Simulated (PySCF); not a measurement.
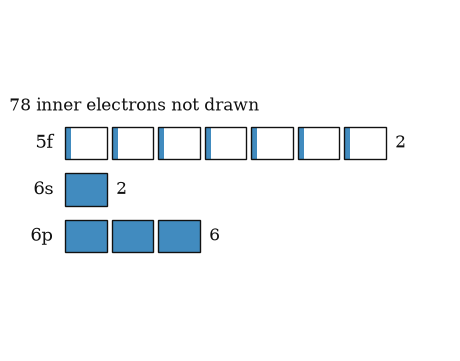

Fig. 1: The outer shells of the nominal configuration: a box for each of the 2l + 1 orbitals, shaded by the share of the shell that is filled, with the electron count at the right.

**Atomic calculation, with input and output: Pa³⁺**

Pa³⁺, configuration 1s2 2s2 2p6 3s2 3p6 3d10 4s2 4p6 4d10 4f14 5s2 5p6 5d10 5f2 6s2 6p6, multiplicity 3. Computed at this level: unrestricted LDA, cc-pVTZ-X2C, spin-free X2C-1e, Gaussian nucleus (PySCF).

**Log (extracts)**
```
damping factor = 0
level_shift factor = 0
DIIS = <class 'pyscf.scf.diis.CDIIS'>
diis_start_cycle = 1
diis_space = 10
diis_damp = 0
SCF conv_tol = 1e-09
SCF conv_tol_grad = None
number electrons alpha = 45  beta = 43
XC functionals = LDA,VWN
    P. A. M. Dirac.,  Math. Proc. Cambridge Philos. Soc. 26, 376 (1930)
    F. Bloch.,  Z. Phys. 57, 545 (1929)
    S. H. Vosko, L. Wilk, and M. Nusair.,  Can. J. Phys. 58, 1200 (1980)
cycle= 1 E= -27193.6359903127  delta_E= -0.0229  |g|= 0.14  |ddm|= 0.231
cycle= 2 E= -27193.63692351  delta_E= -0.000933  |g|= 0.0564  |ddm|= 0.0506
cycle= 3 E= -27193.6371069748  delta_E= -0.000183  |g|= 0.008  |ddm|= 0.017
cycle= 4 E= -27193.6371145947  delta_E= -7.62e-06  |g|= 0.000828  |ddm|= 0.00296
cycle= 5 E= -27193.6371147425  delta_E= -1.48e-07  |g|= 4.22e-05  |ddm|= 0.000409
cycle= 6 E= -27193.6371147428  delta_E= -3.24e-10  |g|= 1.17e-05  |ddm|= 2.72e-05
converged SCF energy = -27193.6371147428  <S^2> = 2.0006363  2S+1 = 3.0004242
```

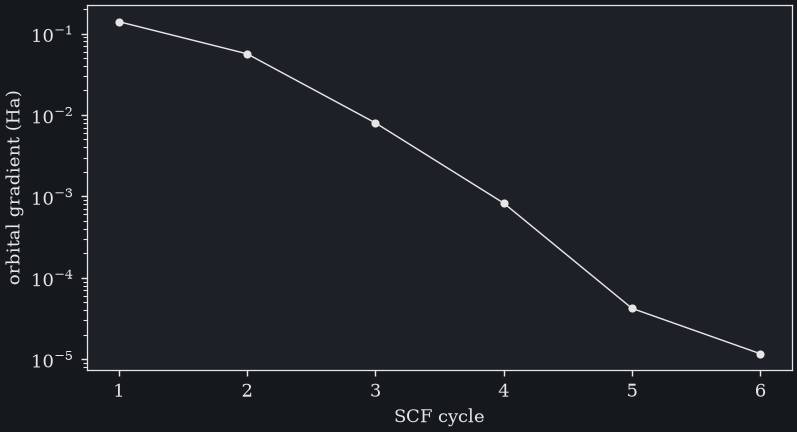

Fig. 2: Convergence: orbital gradient against the SCF cycle. The residual falls at every step. It goes from 0.14 to 1.2×10⁻⁵ in 6 steps.

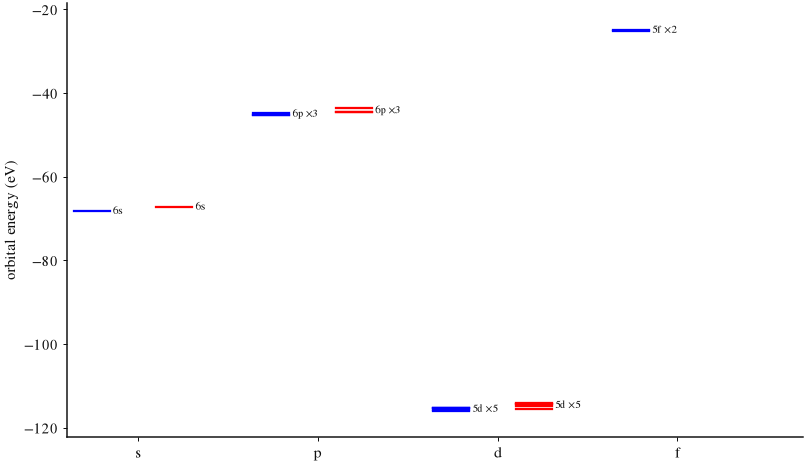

Fig. 3: Orbital energies of the mean field, from the top down to −115.9 eV, by angular momentum, α spin at the left of each column and β at the right; ×n counts the orbitals under one label. Empty levels that the record names by l alone aren't drawn. The highest filled orbital is 5f α at −24.8 eV, the lowest empty one f α at −25.2 eV.

**Input file**
```python
from pyscf import gto, scf, dft, mp, cc
import basis_set_exchange as bse
mol = gto.M(atom="Pa 0 0 0", charge=3, spin=2, symmetry="D2h",
            basis=gto.basis.parse(bse.get_basis("cc-pVTZ-X2C", elements=["Pa"], fmt="nwchem", header=False)),
            nucmod="G")
mf = dft.UKS(mol, xc="LDA,VWN").sfx2c1e()
mf.irrep_nelec = {'Ag': (12, 12), 'B1g': (3, 3), 'B2g': (3, 3), 'B3g': (3, 3), 'Au': (1, 1), 'B1u': (7, 7), 'B2u': (9, 7), 'B3u': (7, 7)}
mf.kernel()
```

The script is an equivalent of what the driver set up; the driver started from orbitals of its own, so the log can be shorter than this script's would be, and it computed the properties (radii, ⟨L²⟩, response) afterwards. It held the occupations shell by shell, which the script's counts by irreducible representation don't always enforce.

The run was one of a batch that the task file lists, launched with:
```bash
OMP_NUM_THREADS=2 python <driver script> TASK.json OUT
```

**Key numbers**

| quantity | value |
| --- | --- |
| outcome | converged |
| total energy | −27193.6371 hartree |
| ⟨S²⟩ | 2.001 |
| ⟨L²⟩ | 24.01 |
| SCF iterations | 6 |
| hardware | 2 threads of Arm Neoverse N1, 15 GiB of memory available, shared host |
| wall time | 4.9 s (CPU time 9.2 s) |

**Notes**

The driver held the occupations shell by shell, and empty f levels lie below the filled 5f. ⟨L²⟩ departs from that of the intended term, so the determinant mixes terms.
